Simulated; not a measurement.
# AgPbCl3: what a guessed cell relaxes into, part 2 of 3

Where does this trial cell of AgPbCl3 go when cell and atoms are let free?

DFT PBE, scalar-relativistic, plane waves, PAW. The steps go on from the part before.

### 4 A loose first relaxation

input.yaml

```yaml
crystal:
  lattice:
    - [3.87013545, -4.03532428, 0.0]
    - [3.87013545, 4.03532428, 0.0]
    - [0.0, 0.0, 4.67021403]
  atoms:
    - { symbol: Ag, position: [0.0, 0.0, 0.0] }
    - { symbol: Pb, position: [0.5, 0.5, 0.0] }
    - { symbol: Cl, position: [0.81787842, 0.18212158, 0.5] }
    - { symbol: Cl, position: [0.18212158, 0.81787842, 0.5] }
    - { symbol: Cl, position: [0.5, 0.5, 0.5] }
basis:
  ecutwfc: 420
kpoints:
  mp_grid: { grid: [4, 4, 4] }
hamiltonian:
  xc: pbe
scf:
  occupations: { method: gaussian, width: 0.1 }
  lower_state_search: "off"
output:
  forces: true
  stress: true
  eigenvalues: true
relax:
  adjacent_minimum: "off"
  f_tol: 0.04
  max_steps: 70
  cell: { stress_tol: 0.4 }
```

On the command line:

```
dft run input.yaml --threads 1 --pin off --max-ram 2560MiB --backend cpu --events-out ev --progress --plain --runs-dir out
```

The program printed:

```text
Warning: RAYON_NUM_THREADS=1 ignored (pool sized by the plan → 1); use --threads N
Engine: dft, x86_64-unknown-linux-gnu
Pseudopotentials: kind: paw
Pseudopotential: Ag, paw, valence charge 19, recommended cutoff 420 eV (normal), Ag.paw
Pseudopotential: Pb, paw, valence charge 14, recommended cutoff 420 eV (normal), Pb.paw
Pseudopotential: Cl, paw, valence charge 7, recommended cutoff 420 eV (normal), Cl.paw
Functional definition: PBE
  parameter kappa = 0.804
  parameter beta = 0.06672455060314922
  exchange = pbe_x(kappa = kappa, mu = beta*pi^2/3)
  correlation = pbe_c(beta = beta)
Crystal: 5 atoms, lattice volume = 145.872 Å³
Basis set: ecut = 420 eV, 2843 PW (Γ), exchange–correlation on 80×80×64 points (8 copies of the dense FFT grid, shifted against one another)
Bands: 33, of which v1, the nominal top of the filled ones, is band 27 counted from 1 (26 counted from 0)
Symmetry: 8 space group operations
Space group: Cmmm (ITA 65), of the structure as read, at distance tolerance 5.3e-5 Å
k-points: 21 of 64
Non-local potential: Ag, projectors of the file, l = 0: 3, l = 1: 2, l = 2: 2, l = 3: 1
Non-local potential: Pb, projectors of the file, l = 0: 2, l = 1: 2, l = 2: 2, l = 3: 2
Non-local potential: Cl, projectors of the file, l = 0: 2, l = 1: 2, l = 2: 2
PAW form: soft (Blöchl's): semilocal exchange-correlation on the pseudo side does not see the compensation charge
PAW one-centre angular grid: Ag, 590 points (default); XC on 64 Gauss nodes
PAW one-centre angular grid: Pb, 590 points (default); XC on 64 Gauss nodes
PAW one-centre angular grid: Cl, 110 points (default); XC on 64 Gauss nodes
Initial density: superposition of atomic densities (neutral atoms: chi_scale 0, normalization atom), corrected by the library's trained network
Initial wavefunctions: pseudopotential atomic-orbital guess
Functional: x = pbe(κ = 0.804, μ = 0.2195149727645171), c = pbe(β = 0.06672455060314922)
SCF iter   1: F=—  HF=-22733.937449 eV  |F-HF|=—  |Δ(HF+E_count)|=         —  Δρ=5.50e-3  dr2=4.93e-2  ethr=1.77e-3  ⟨swp⟩=7.8  Hψ=3268  notcnv=0
preconditioner: auto → LDOS  [metal: Δε(μ)=0.040 eV  Ē_g=11.828 eV  σ=0.100 eV  W_gap=0.22  n_scr=30 (ndim 8)  ℏωp=20.9 eV  f_vac=0.133  D(μ)=1.92/eV (n_scr^D=6)  β→1.0]
SCF iter   2: F=—  HF=-22733.927527 eV  |F-HF|=—  |Δ(HF+E_count)|=   9.92e-3  Δρ=2.45e-3  dr2=8.43e-3  ethr=9.12e-5  ⟨swp⟩=2.0  Hψ=1370  notcnv=0  defer=19
SCF iter   3: F=—  HF=-22733.927122 eV  |F-HF|=—  |Δ(HF+E_count)|=   4.05e-4  Δρ=1.79e-3  dr2=4.96e-3  ethr=1.56e-5  ⟨swp⟩=2.0  Hψ=1240  notcnv=0  defer=19
SCF iter   4: F=—  HF=-22733.926155 eV  |F-HF|=—  |Δ(HF+E_count)|=   9.67e-4  Δρ=5.02e-4  dr2=6.02e-4  ethr=9.19e-6  ⟨swp⟩=2.0  Hψ=858  notcnv=0  defer=19
SCF iter   5: F=—  HF=-22733.926074 eV  |F-HF|=—  |Δ(HF+E_count)|=   8.05e-5  Δρ=2.39e-4  dr2=1.02e-4  ethr=1.12e-6  ⟨swp⟩=2.0  Hψ=993  notcnv=0  defer=19
SCF iter   6: F=—  HF=-22733.926070 eV  |F-HF|=—  |Δ(HF+E_count)|=   3.78e-6  Δρ=5.23e-5  dr2=6.42e-6  ethr=1.89e-7  ⟨swp⟩=2.0  Hψ=924  notcnv=0  defer=19
SCF iter   7: F=—  HF=-22733.926069 eV  |F-HF|=—  |Δ(HF+E_count)|=   1.61e-6  Δρ=1.93e-5  dr2=7.39e-7  ethr=1.19e-8  ⟨swp⟩=2.0  Hψ=1026  notcnv=0  defer=19
SCF iter   8: F=-22733.926069 eV  HF=-22733.926069 eV  |F-HF|=6.40e-8  |Δ(HF+E_count)|=   4.66e-7  Δρ=5.29e-6  dr2=3.14e-8  ethr=1.85e-10  ⟨swp⟩=10.2  Hψ=3930  notcnv=0
SCF 1 converged in 8 iterations: F = -22733.926069 eV  dr2 = 3.14e-8
relax step   1: F+E_penalty+E_count = -22733.92606934 eV  Δ(F+E_penalty+E_count) = +0.000e0 eV  max|allowed force component| = 1.162e0 eV/Å  Δτ_max = 0.0000 Å  P = +11.090 GPa  Ω = 145.872 Å³  (8 SCF iters, dr2 threshold 1.00e-7 eV, accepted)
Crystal: 5 atoms, lattice volume = 157.941 Å³
Basis set: ecut = 420 eV, 3077 PW (Γ), exchange–correlation on 80×80×64 points (8 copies of the dense FFT grid, shifted against one another)
Initial density: handed on by an earlier stage of this run
Initial wavefunctions: those handed on with the density
iter 1 solved again at ethr=4.90e-4 eV; its pass at ethr=3.10e-3 eV (dr2=2.65e-1 eV) is discarded
SCF iter   1: F=—  HF=-22735.030890 eV  |F-HF|=—  |Δ(HF+E_count)|=         —  Δρ=7.89e-3  dr2=2.62e-1  ethr=4.90e-4  ⟨swp⟩=1.1  Hψ=4043  notcnv=0
preconditioner: auto → LDOS  [metal: Δε(μ)=0.023 eV  Ē_g=11.438 eV  σ=0.100 eV  W_gap=0.13  n_scr=30 (ndim 8)  ℏωp=20.0 eV  f_vac=0.150  D(μ)=2.69/eV (n_scr^D=18)  β→1.0]
SCF iter   2: F=—  HF=-22734.992241 eV  |F-HF|=—  |Δ(HF+E_count)|=   3.86e-2  Δρ=4.28e-3  dr2=6.42e-2  ethr=4.86e-4  ⟨swp⟩=2.6  Hψ=1157  notcnv=0
SCF iter   3: F=—  HF=-22734.981123 eV  |F-HF|=—  |Δ(HF+E_count)|=   1.11e-2  Δρ=7.71e-4  dr2=1.52e-3  ethr=1.19e-4  ⟨swp⟩=2.5  Hψ=1155  notcnv=0  defer=1
SCF iter   4: F=—  HF=-22734.980906 eV  |F-HF|=—  |Δ(HF+E_count)|=   2.17e-4  Δρ=1.96e-4  dr2=6.72e-5  ethr=2.81e-6  ⟨swp⟩=2.0  Hψ=981  notcnv=0  defer=1
SCF iter   5: F=—  HF=-22734.980867 eV  |F-HF|=—  |Δ(HF+E_count)|=   3.89e-5  Δρ=8.30e-5  dr2=1.30e-5  ethr=1.24e-7  ⟨swp⟩=2.0  Hψ=1032  notcnv=0  defer=1
SCF iter   6: F=—  HF=-22734.980874 eV  |F-HF|=—  |Δ(HF+E_count)|=   7.43e-6  Δρ=3.08e-5  dr2=2.18e-6  ethr=2.40e-8  ⟨swp⟩=2.0  Hψ=995  notcnv=0  defer=1
SCF iter   7: F=-22734.980875 eV  HF=-22734.980876 eV  |F-HF|=7.41e-8  |Δ(HF+E_count)|=   1.10e-6  Δρ=1.34e-5  dr2=2.69e-7  ethr=9.26e-10  ⟨swp⟩=10.1  Hψ=3254  notcnv=0
SCF 2 converged in 7 iterations: F = -22734.980875 eV  dr2 = 2.69e-7
relax step   2: F+E_penalty+E_count = -22734.98087545 eV  Δ(F+E_penalty+E_count) = -1.055e0 eV  max|allowed force component| = 3.273e-1 eV/Å  Δτ_max = 0.0749 Å  P = +5.064 GPa  Ω = 157.941 Å³  energy of the carried Pulay correction = -1.271e-3 eV  (7 SCF iters, dr2 threshold 5.00e-7 eV, accepted)
Crystal: 5 atoms, lattice volume = 168.063 Å³
Basis set: ecut = 420 eV, 3283 PW (Γ), exchange–correlation on 80×80×64 points (8 copies of the dense FFT grid, shifted against one another)
iter 1 solved again at ethr=6.32e-4 eV; its pass at ethr=3.10e-3 eV (dr2=3.41e-1 eV) is discarded
SCF iter   1: F=—  HF=-22735.471296 eV  |F-HF|=—  |Δ(HF+E_count)|=         —  Δρ=8.56e-3  dr2=3.39e-1  ethr=6.32e-4  ⟨swp⟩=1.0  Hψ=3992  notcnv=0
preconditioner: auto → LDOS  [metal: Δε(μ)=0.026 eV  Ē_g=11.247 eV  σ=0.100 eV  W_gap=0.15  n_scr=30 (ndim 8)  ℏωp=19.4 eV  f_vac=0.154  D(μ)=2.34/eV (n_scr^D=8)  β→1.0]
SCF iter   2: F=—  HF=-22735.415068 eV  |F-HF|=—  |Δ(HF+E_count)|=   5.62e-2  Δρ=3.25e-3  dr2=3.30e-2  ethr=6.27e-4  ⟨swp⟩=2.4  Hψ=1059  notcnv=0
SCF iter   3: F=—  HF=-22735.411127 eV  |F-HF|=—  |Δ(HF+E_count)|=   3.94e-3  Δρ=1.40e-3  dr2=8.19e-3  ethr=6.12e-5  ⟨swp⟩=2.2  Hψ=1212  notcnv=0  defer=1
SCF iter   4: F=—  HF=-22735.410111 eV  |F-HF|=—  |Δ(HF+E_count)|=   1.02e-3  Δρ=6.04e-4  dr2=1.37e-3  ethr=1.52e-5  ⟨swp⟩=1.4  Hψ=776  notcnv=0  defer=1
SCF iter   5: F=—  HF=-22735.409975 eV  |F-HF|=—  |Δ(HF+E_count)|=   1.36e-4  Δρ=3.72e-4  dr2=2.50e-4  ethr=2.54e-6  ⟨swp⟩=2.2  Hψ=921  notcnv=0  defer=1
SCF iter   6: F=—  HF=-22735.409824 eV  |F-HF|=—  |Δ(HF+E_count)|=   1.51e-4  Δρ=1.53e-4  dr2=6.06e-5  ethr=4.63e-7  ⟨swp⟩=2.0  Hψ=1153  notcnv=0  defer=1
SCF iter   7: F=—  HF=-22735.409811 eV  |F-HF|=—  |Δ(HF+E_count)|=   1.29e-5  Δρ=5.83e-5  dr2=1.11e-5  ethr=1.12e-7  ⟨swp⟩=2.1  Hψ=946  notcnv=0  defer=1
SCF iter   8: F=—  HF=-22735.409809 eV  |F-HF|=—  |Δ(HF+E_count)|=   2.34e-6  Δρ=1.87e-5  dr2=7.40e-7  ethr=2.06e-8  ⟨swp⟩=2.0  Hψ=952  notcnv=0  defer=1
SCF iter   9: F=-22735.409808 eV  HF=-22735.409808 eV  |F-HF|=6.92e-9  |Δ(HF+E_count)|=   9.11e-8  Δρ=3.72e-6  dr2=3.43e-8  ethr=9.26e-10  ⟨swp⟩=9.2  Hψ=2885  notcnv=0
SCF 3 converged in 9 iterations: F = -22735.409808 eV  dr2 = 3.43e-8
relax step   3: F+E_penalty+E_count = -22735.40980846 eV  Δ(F+E_penalty+E_count) = -4.289e-1 eV  max|allowed force component| = 1.921e-1 eV/Å  Δτ_max = 0.0184 Å  P = +2.355 GPa  Ω = 168.063 Å³  energy of the carried Pulay correction = -2.263e-3 eV  (9 SCF iters, dr2 threshold 5.00e-7 eV, accepted)
[... from here on, the SCF cycles and remarks between the steps are left out ...]
relax step   4: F+E_penalty+E_count = -22735.63768085 eV  Δ(F+E_penalty+E_count) = -2.279e-1 eV  max|allowed force component| = 1.133e-1 eV/Å  Δτ_max = 0.0207 Å  P = +1.165 GPa  Ω = 176.005 Å³  energy of the carried Pulay correction = -2.997e-3 eV  (8 SCF iters, dr2 threshold 5.00e-7 eV, accepted)
relax step   5: F+E_penalty+E_count = -22735.76709827 eV  Δ(F+E_penalty+E_count) = -1.294e-1 eV  max|allowed force component| = 6.044e-2 eV/Å  Δτ_max = 0.0244 Å  P = +0.439 GPa  Ω = 182.628 Å³  energy of the carried Pulay correction = -3.583e-3 eV  (7 SCF iters, dr2 threshold 5.00e-7 eV, accepted)
relax step   6: F+E_penalty+E_count = -22735.80703126 eV  Δ(F+E_penalty+E_count) = -3.993e-2 eV  max|allowed force component| = 4.701e-2 eV/Å  Δτ_max = 0.0243 Å  P = -0.099 GPa  Ω = 185.050 Å³  energy of the carried Pulay correction = -3.791e-3 eV  (6 SCF iters, dr2 threshold 5.00e-7 eV, accepted)
relax step   7: F+E_penalty+E_count = -22735.81377551 eV  Δ(F+E_penalty+E_count) = -6.744e-3 eV  max|allowed force component| = 1.446e-2 eV/Å  Δτ_max = 0.0103 Å  P = -0.159 GPa  Ω = 182.960 Å³  energy of the carried Pulay correction = -3.612e-3 eV  (6 SCF iters, dr2 threshold 1.38e-7 eV, accepted)
relax step   8: F+E_penalty+E_count = -22735.82438281 eV  Δ(F+E_penalty+E_count) = -1.061e-2 eV  max|allowed force component| = 2.389e-2 eV/Å  Δτ_max = 0.0160 Å  P = -0.138 GPa  Ω = 174.730 Å³  energy of the carried Pulay correction = -2.882e-3 eV  (8 SCF iters, accepted)
relax step   9: F+E_penalty+E_count = -22735.88273278 eV  Δ(F+E_penalty+E_count) = -5.835e-2 eV  max|allowed force component| = 1.999e-2 eV/Å  Δτ_max = 0.0000 Å  P = +0.403 GPa  Ω = 174.730 Å³  stress off target by 1.21e0 GPa  SCF on the basis re-selected at this cell (its energy is not comparable with the rows above)  (6 SCF iters)
relax step  10: F+E_penalty+E_count = -22735.89963426 eV  Δ(F+E_penalty+E_count) = -1.690e-2 eV  max|allowed force component| = 8.646e-2 eV/Å  Δτ_max = 0.0006 Å  P = +0.372 GPa  Ω = 174.767 Å³  energy of the carried Pulay correction = +2.659e-5 eV  (5 SCF iters, dr2 threshold 5.00e-7 eV, accepted)
relax step  11: F+E_penalty+E_count = -22735.91873355 eV  Δ(F+E_penalty+E_count) = -1.910e-2 eV  max|allowed force component| = 2.858e-2 eV/Å  Δτ_max = 0.0388 Å  P = +0.156 GPa  Ω = 179.908 Å³  energy of the carried Pulay correction = -4.107e-4 eV  (5 SCF iters, dr2 threshold 5.00e-7 eV, accepted)
relax step  12: F+E_penalty+E_count = -22735.92305297 eV  Δ(F+E_penalty+E_count) = -4.319e-3 eV  max|allowed force component| = 2.861e-3 eV/Å  Δτ_max = 0.0260 Å  P = +0.057 GPa  Ω = 181.352 Å³  energy of the carried Pulay correction = -5.135e-4 eV  (7 SCF iters, accepted)
iter 1 solved again at ethr=3.56e-7 eV; its pass at ethr=3.10e-3 eV (dr2=1.92e-4 eV) is discarded
SCF iter   1: F=—  HF=-22735.922615 eV  |F-HF|=—  |Δ(HF+E_count)|=         —  Δρ=1.07e-4  dr2=1.63e-6  ethr=3.56e-7  ⟨swp⟩=3.1  Hψ=4799  notcnv=0
preconditioner: auto → LDOS  [metal: Δε(μ)=0.030 eV  Ē_g=11.276 eV  σ=0.100 eV  W_gap=0.17  n_scr=30 (ndim 8)  ℏωp=18.7 eV  f_vac=0.187  D(μ)=2.38/eV (n_scr^D=8)  β→1.0]
SCF iter   2: F=—  HF=-22735.923515 eV  |F-HF|=—  |Δ(HF+E_count)|=   9.00e-4  Δρ=1.43e-5  dr2=2.86e-7  ethr=3.01e-9  ⟨swp⟩=2.1  Hψ=1265  notcnv=0
SCF iter   3: F=—  HF=-22735.923515 eV  |F-HF|=—  |Δ(HF+E_count)|=   2.04e-7  Δρ=7.63e-6  dr2=8.10e-8  ethr=5.30e-10  ⟨swp⟩=2.1  Hψ=1234  notcnv=0
SCF iter   4: F=-22735.923515 eV  HF=-22735.923515 eV  |F-HF|=7.18e-9  |Δ(HF+E_count)|=   1.59e-7  Δρ=1.29e-6  dr2=2.42e-9  ethr=5.93e-12  ⟨swp⟩=6.5  Hψ=3785  notcnv=0
SCF 13 converged in 4 iterations: F = -22735.923515 eV  dr2 = 2.42e-9
relax step  13: F+E_penalty+E_count = -22735.92351500 eV  Δ(F+E_penalty+E_count) = -4.620e-4 eV  max|allowed force component| = 2.832e-3 eV/Å  Δτ_max = 0.0000 Å  P = +0.056 GPa  Ω = 181.352 Å³  stress off target by 1.36e-1 GPa  SCF on the basis re-selected at this cell (its energy is not comparable with the rows above)  (4 SCF iters)
basis re-selected at this cell: Δ(F+E_penalty+E_count) = -4.620e-4 eV, ΔP = -0.001 GPa vs the last step (what re-selecting the basis moved, of the pressure what is left beyond the Pulay correction that the steps carried, after the strain that the cell walked since its last selection, with what the two solves' SCF thresholds leave and, on support functions, any second-order correction that the steps lacked; it is no measure of the basis error at this ecutwfc). This SCF's stress stands 1.36e-1 GPa from its target on what of the cell is left free (relax.cell.stress_tol is 4.00e-1 GPa) and its largest allowed force component is 2.83e-3 eV/Å (relax.f_tol is 4.00e-2 eV/Å): within both
SCF converged after 4 iterations
Free energy (F): -22735.923515 eV
Harris-Foulkes:  -22735.923515 eV  (|F-HF|=7.18e-9)
Internal energy: -22735.911618 eV  (E = F + TS)
E sigma→0 (E₀):  -22735.917566 eV
Entropy (-TS):   -0.011897 eV (-2.379 meV/atom)
Fermi energy:    2.524023 eV
--- Per-component energies (eV) ---
  E_band       = -709.985892
  E_kinetic    = 1292.380042
  E_local      = -6548.670904  (includes V_loc(G=0)·N_el)
  E_nonlocal   = 519.404914
  E_hartree    = 2744.493238
  E_xc         = -721.812829
  E_vxc        = -725.743618  (∫ρ·V_xc dr)
  E_paw        = -16285.460556  (= ΣΔE_a)
  E_vpaw       = -736.345514  (= ΣTr[D̂ρ^β])
  E_aug_tail   = 0.000636  (compensation charges beyond the density's cutoff)
  E_ewald      = -3736.246158
  E_smearing   = -0.011897  (= −TS)
  E_closure    = -0.000000  (closes the sum)
  Σ components = -22735.923515   (vs F -22735.923515, Δ=0.00e0)
--- Forces (eV/Å), atoms counted from 1 ---
  atom   1  Ag    -0.00000000     0.00000000     0.00000000
  atom   2  Pb     0.00000000     0.00000000     0.00000000
  atom   3  Cl     0.00000000     0.00283200     0.00000000
  atom   4  Cl    -0.00000000    -0.00283200    -0.00000000
  atom   5  Cl     0.00000000     0.00000000     0.00000000
  max |Σ_I F_I| component: 1.26e-29 eV/Å
--- Stress (GPa, compression-positive) ---
        0.056439       0.000000       0.000000
        0.000000       0.136377       0.000000
        0.000000       0.000000      -0.025335
  P = ⅓ Tr σ = 0.0558 GPa (0.558 kbar)
--- Band table (eV; the first three rows and the last of 21) ---
  k-point 0: bands = ["-88.1279", "-51.8116", "-51.5512", "-51.5447", "-15.5551", "-15.2207", "-15.2156", "-15.1018", "-15.0435", "-12.3819", "-10.5739", "-10.2123", "-4.9447", "-3.1399", "-0.9026", "-0.8082", "-0.7461", "-0.7181", "-0.5915", "-0.5116", "-0.5086", "0.7763", "0.8344", "1.4528", "1.8631", "2.1070", "2.3785", "3.6694", "4.2238", "4.5318", "8.3434", "9.0158", "9.6343"]
  k-point 1: bands = ["-88.1279", "-51.8116", "-51.5513", "-51.5446", "-15.4036", "-15.2185", "-15.2155", "-15.1047", "-15.0466", "-12.5451", "-10.5582", "-10.2147", "-6.3036", "-1.0150", "-0.8361", "-0.6557", "-0.5707", "-0.5658", "-0.5115", "-0.4371", "-0.3774", "0.4757", "0.7718", "1.4399", "1.5631", "1.9360", "2.4880", "3.1044", "3.9625", "4.9822", "7.8315", "8.6474", "9.1696"]
  k-point 2: bands = ["-88.1279", "-51.8116", "-51.5513", "-51.5446", "-15.2503", "-15.2155", "-15.1926", "-15.1077", "-15.0496", "-12.7409", "-10.5419", "-10.2172", "-6.9811", "-0.8977", "-0.8157", "-0.5494", "-0.4398", "-0.3176", "-0.2068", "-0.1383", "0.1481", "0.6067", "1.0135", "1.4265", "1.8618", "2.0238", "2.5137", "2.5440", "3.4211", "5.5410", "5.6879", "9.0861", "9.0975"]
  k-point 20: bands = ["-88.1279", "-51.8116", "-51.5513", "-51.5446", "-15.2502", "-15.2153", "-15.1927", "-15.1078", "-15.0496", "-12.7346", "-10.4787", "-10.2994", "-6.9677", "-0.8838", "-0.8695", "-0.5405", "-0.3792", "-0.3155", "-0.2428", "-0.1614", "0.2522", "0.6742", "0.7385", "1.6006", "1.8361", "2.0299", "2.3377", "2.4002", "3.4445", "5.6927", "5.7386", "9.7978", "10.0400"]
--- Relaxed structure (11 steps of the walk, 11 accepted, 2 SCFs on fresh bases) ---
  F+E_penalty+E_count = -22735.92351500 eV   max|allowed force component| = 2.832e-3 eV/Å   (the final SCF, on the basis selected at the relaxed cell)
  cell:  # Å, volume = 181.3517 Å³
    - [3.392645245475252, -5.329716156722452, 1.0657016180361718e-17]
    - [3.392645245475252, 5.329716156722452, 1.0657016180361749e-17]
    - [1.286015622100833e-17, 1.8368002885120903e-32, 5.014748481364295]
  atoms:
    - { symbol: Ag, position: [-4.2988452862995574e-20, 4.298845286299518e-20, -7.732233731750549e-37] }
    - { symbol: Pb, position: [0.49999999999999994, 0.49999999999999994, 3.851859888774472e-34] }
    - { symbol: Cl, position: [0.8492665846167828, 0.1507334153832171, 0.5000000000000001] }
    - { symbol: Cl, position: [0.1507334153832171, 0.8492665846167828, 0.5000000000000001] }
    - { symbol: Cl, position: [0.49999999999999994, 0.49999999999999994, 0.5000000000000001] }
```

It took 63 s on 1 thread of AMD EPYC 7B13 (Zen 3), shared host; peak memory 0.52 GiB.

The steps of the relaxation:

| step | E - E(step 1) (eV/cell) | largest force component (eV/Å) | pressure (GPa) | volume (Å³) |
| --- | --- | --- | --- | --- |
| 1 | 0.0000 | 1.1624 | 11.09 | 145.87 |
| 2 | -1.0548 | 0.3273 | 5.06 | 157.94 |
| 3 | -1.4837 | 0.1921 | 2.35 | 168.06 |
| 4 | -1.7116 | 0.1133 | 1.17 | 176.01 |
| 5 | -1.8410 | 0.0604 | 0.44 | 182.63 |
| 6 | -1.8810 | 0.0470 | -0.10 | 185.05 |
| 7 | -1.8877 | 0.0145 | -0.16 | 182.96 |
| 8 | -1.8983 | 0.0239 | -0.14 | 174.73 |
| 9 | -1.9567 | 0.0200 | 0.40 | 174.73 |
| 10 | -1.9736 | 0.0865 | 0.37 | 174.77 |
| 11 | -1.9927 | 0.0286 | 0.16 | 179.91 |
| 12 | -1.9970 | 0.0029 | 0.06 | 181.35 |
| 13 | -1.9974 | 0.0028 | 0.06 | 181.35 |

Step 1 is the start. Steps 9, 13 each repeat the geometry before them on a plane-wave basis chosen anew, so the energy can jump there without any move.

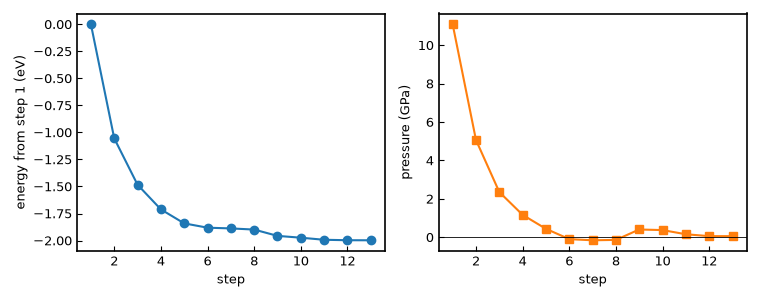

Energy and pressure along the relaxation.

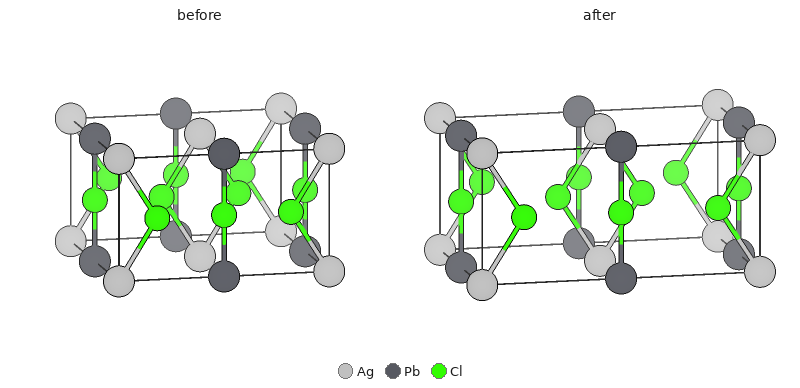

The structure before (left) and after (right) the relaxation, drawn at the same scale.

Lengths and angles in the start's conventional setting:

|  | before | after | change |
| --- | --- | --- | --- |
| a (Å) | 7.740 | 6.785 | -12.3 % |
| b (Å) | 8.071 | 10.659 | +32.1 % |
| c (Å) | 4.670 | 5.015 | +7.4 % |
| volume (Å³/atom) | 29.17 | 36.27 | +24.3 % |
| shortest distance (Å) | 2.335 | 2.507 | +7.4 % |
| space group (0.01 Å) | Cmmm | Cmmm | same |

The end holds layers, chains or molecules that no bond joins, and this functional has no dispersion term, so the space between them comes out too large.

Forces and stress were held to the start's 8 operations: a distortion of lower symmetry was not tested.

(Part 2 of 3 ends here.)
